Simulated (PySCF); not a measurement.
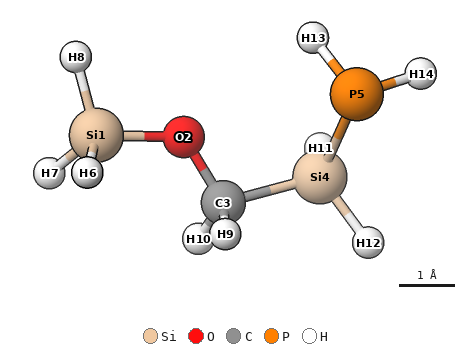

Fig. 1: The structure (ball-and-stick view, seen at a tilt; atoms are numbered from 1 in the order of the input).

# Two runs on CH9OPSi2

System: CH9OPSi2, SMILES [SiH3]OC[SiH2]P.
Method of run A: TDDFT HF/def2-SVPD, vertical, gas phase, core orbitals frozen in the response (PySCF 2.14.0).

The geometry comes from this level: PBE0-D3(BJ)/def2-SVP. Text and figures count atoms from 1; the logs count them from 0 in places.

### The input, run A
```
{"job": {"kind": "uv", "xc": "HF", "basis": "def2-SVPD", "ip": true}, "charge": 0, "multiplicity": 1}
Si     1.611207     1.560578    -0.910814
O      0.541084     0.486516    -0.211729
C     -0.374941    -0.280611    -0.966756
Si    -1.394173    -1.310426     0.262509
P     -2.179491     0.172574     1.776792
H      0.872288     2.583866    -1.714881
H      2.563442     0.843171    -1.815545
H      2.347821     2.206746     0.207429
H     -1.055631     0.365463    -1.555900
H      0.143554    -0.940088    -1.690533
H     -0.541069    -2.383316     0.859292
H     -2.546614    -1.949542    -0.446582
H     -0.909547     0.307714     2.413039
H     -2.640556    -0.830489     2.684775
```

The first line tells a small driver script what to run in PySCF; the rest is the geometry in Å.

Command:
```bash
OMP_NUM_THREADS=1 python <driver script> task.json out
```

Hardware: 1 CPU thread, shared host.

### Output (run A)
```
final grid: 106544 points
cycle   1  E = -1036.1343716643  dE =  5.412e-02  |g| = 5.500e-01  |ddm| = 3.856e+00
cycle   2  E = -1036.2095608698  dE = -7.519e-02  |g| = 3.069e-01  |ddm| = 1.021e+00
cycle   3  E = -1036.2288620627  dE = -1.930e-02  |g| = 7.214e-02  |ddm| = 3.662e-01
cycle   4  E = -1036.2308048361  dE = -1.943e-03  |g| = 1.413e-02  |ddm| = 2.119e-01
cycle   5  E = -1036.2309134709  dE = -1.086e-04  |g| = 4.399e-03  |ddm| = 4.521e-02
cycle   6  E = -1036.2309258547  dE = -1.238e-05  |g| = 1.369e-03  |ddm| = 1.369e-02
cycle   7  E = -1036.2309274715  dE = -1.617e-06  |g| = 3.013e-04  |ddm| = 5.017e-03
cycle   8  E = -1036.2309275633  dE = -9.175e-08  |g| = 6.979e-05  |ddm| = 1.348e-03
cycle   9  E = -1036.2309275677  dE = -4.378e-09  |g| = 2.028e-05  |ddm| = 3.326e-04
cycle  10  E = -1036.2309275681  dE = -3.954e-10  |g| = 6.055e-06  |ddm| = 8.424e-05
converged SCF energy = -1036.2309275681

Static polarisability (au): isotropic 92.732, principal 81.252 95.254 101.689

Singlet excitations
state   eV       nm        f      main configurations
  1   7.0287    176.4   0.02627   H->L+4 0.29, H->L+7 0.16, H->L+5 0.12
  2   7.3923    167.7   0.06452   H->L 0.37, H->L+1 0.15, H->L+3 0.12
  3   7.6865    161.3   0.37851   H->L+2 0.55, H->L+5 0.15, H->L+8 0.08
  4   8.3515    148.5   0.01595   H->L+4 0.30, H->L+3 0.24
  5   8.7128    142.3   0.00440   H-2->L+3 0.18, H-2->L+2 0.17, H-2->L+1 0.17
  6   8.7751    141.3   0.03616   H-1->L 0.23, H-1->L+3 0.12, H-1->L+2 0.12
  7   8.9105    139.1   0.02051   H->L+10 0.27, H-1->L+2 0.12
  8   8.9191    139.0   0.02849   H-1->L+2 0.19, H-1->L 0.17, H->L+10 0.09
  9   9.1260    135.9   0.04737   H-1->L+2 0.21, H-1->L+3 0.19, H-1->L+4 0.09
 10   9.2241    134.4   0.08748   H-1->L+4 0.11, H-3->L+2 0.10

Triplet excitations (Tamm-Dancoff, eV): 5.6336 5.6654 6.9233 7.5321
Vertical ionisation energy (delta-SCF) = 8.5653 eV
```

For run B the input was changed thus:
```diff
-"xc": "HF"
+"xc": "CAM-B3LYP"
```

Predict how the results change.

The total energies belong to different methods, so their difference says nothing on which is more stable or more accurate. The HOMO goes from −9.91 to −8.68 eV. The LUMO goes from 2.34 to 0.81 eV. The dipole moment goes from 1.33 to 1.17 D. The lowest excitation goes from 7.03 to 6.61 eV. The strongest computed line goes from 7.69 to 6.99 eV (the strongest in each run, whichever transition that is). The method changes from HF to CAM-B3LYP. The SCF takes 12 iterations against 10.

### Output (run B)
```
coarse grid: 12624 points
cycle   1  E = -1038.4766888098  dE =  6.899e-02  |g| = 6.237e-01  |ddm| = 4.184e+00
cycle   2  E = -1038.4119434276  dE =  6.475e-02  |g| = 8.821e-01  |ddm| = 1.417e+00
cycle   3  E = -1038.5565216898  dE = -1.446e-01  |g| = 5.031e-02  |ddm| = 7.734e-01
cycle   4  E = -1038.5571578393  dE = -6.361e-04  |g| = 1.578e-02  |ddm| = 1.219e-01
cycle   5  E = -1038.5572429403  dE = -8.510e-05  |g| = 4.237e-03  |ddm| = 4.042e-02
cycle   6  E = -1038.5572486223  dE = -5.682e-06  |g| = 9.472e-04  |ddm| = 8.879e-03
final grid: 106544 points
cycle   7  E = -1038.6942558595  dE = -1.012e-05  |g| = 1.292e-03  |ddm| = 3.254e-02
cycle   8  E = -1038.6942558646  dE = -5.018e-09  |g| = 1.459e-03  |ddm| = 3.831e-03
cycle   9  E = -1038.6942562347  dE = -3.701e-07  |g| = 1.866e-04  |ddm| = 1.237e-03
cycle  10  E = -1038.6942562423  dE = -7.631e-09  |g| = 7.596e-05  |ddm| = 3.724e-04
cycle  11  E = -1038.6942562438  dE = -1.536e-09  |g| = 1.828e-05  |ddm| = 1.230e-04
cycle  12  E = -1038.6942562439  dE = -1.125e-10  |g| = 3.424e-06  |ddm| = 3.222e-05
converged SCF energy = -1038.6942562439

Static polarisability (au): isotropic 99.191, principal 85.722 101.763 110.089

Singlet excitations
state   eV       nm        f      main configurations
  1   6.6096    187.6   0.02993   H->L+4 0.34, H->L+2 0.33
  2   6.7104    184.8   0.02210   H->L 0.58, H->L+2 0.23
  3   6.9919    177.3   0.23585   H->L+1 0.58, H->L+3 0.12
  4   7.0970    174.7   0.00143   H-2->L 0.76, H-2->L+1 0.10
  5   7.2640    170.7   0.01017   H-1->L 0.80
  6   7.3587    168.5   0.01751   H->L+4 0.43, H->L+3 0.16, H->L 0.10
  7   7.6515    162.0   0.00840   H-1->L+1 0.78
  8   7.7571    159.8   0.00174   H->L+5 0.24, H->L+9 0.18, H->L+6 0.12
  9   8.0317    154.4   0.00405   H-1->L+2 0.46, H-1->L+3 0.11
 10   8.0387    154.2   0.02647   H-2->L+1 0.62, H-2->L 0.09

Triplet excitations (Tamm-Dancoff, eV): 5.6614 5.7696 6.3966 6.7391
Vertical ionisation energy (delta-SCF) = 9.5536 eV
```

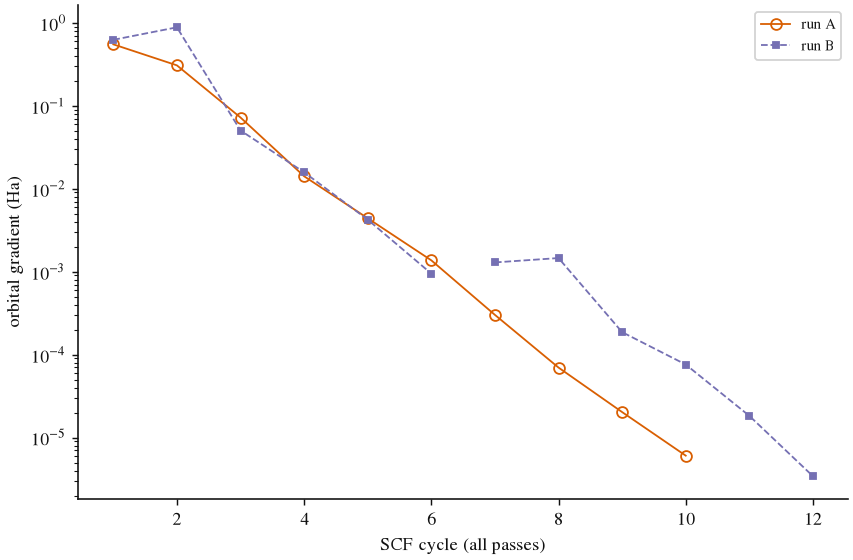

Fig. 2: Convergence of the two runs: orbital gradient against the SCF cycle. A break in a curve parts two SCF passes (coarse and final grid). Run A takes 10 cycles in all, and run B takes 12.

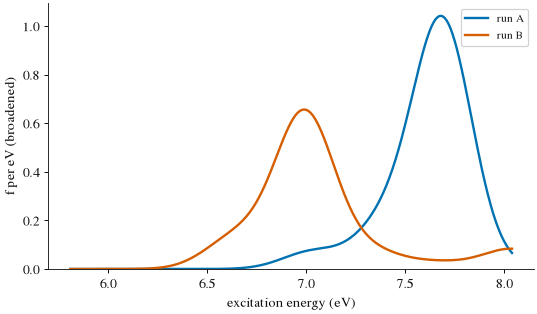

Fig. 3: Absorption of the two runs from their computed states, each broadened by a Gaussian of 0.35 eV full width; the range ends where the shorter list of states ends.

### The two runs side by side

| quantity | run A | run B |
| --- | --- | --- |
| outcome | converged | converged |
| total energy (hartree) | −1036.230928 | −1038.694256 |
| HOMO (eV) | −9.91 | −8.68 |
| LUMO (eV) | 2.34 | 0.81 |
| dipole moment (D) | 1.33 | 1.17 |
| lowest excitation (eV) | 7.03 | 6.61 |
| SCF iterations | 10 | 12 |
| strongest computed line (eV) | 7.69 | 6.99 |
| basis functions | 187 | 187 |
| wall time (shared host) | 24 s | 4.7 min |

Hardware for the timed runs behind this: one thread of Arm Neoverse N1. The machines were shared with other jobs.
